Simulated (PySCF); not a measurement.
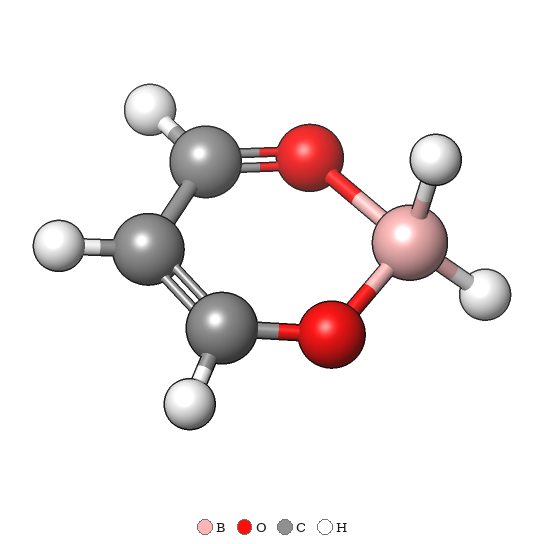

Geometry: a frame of a GFN2-xTB molecular-dynamics simulation, not a minimum. Properties computed with PBE0/def2-SVPD, gas phase (PySCF 2.14.0). Excitations: vertical, linear response.

What is the mean static polarisability?

56.9 bohr³.

Estimate the lowest vertical singlet excitation.

3.91 eV.

Estimate the dipole moment.

3.79 D.

Estimate the brightest of the 5 lowest singlets.

6.09 eV.

Time and hardware: the TDDFT PBE0/def2-SVPD run behind this (11 atoms in its input) took 12 s of wall time on one thread of Arm Neoverse V2, with a peak memory of 0.72 GiB. The host was shared with other jobs.
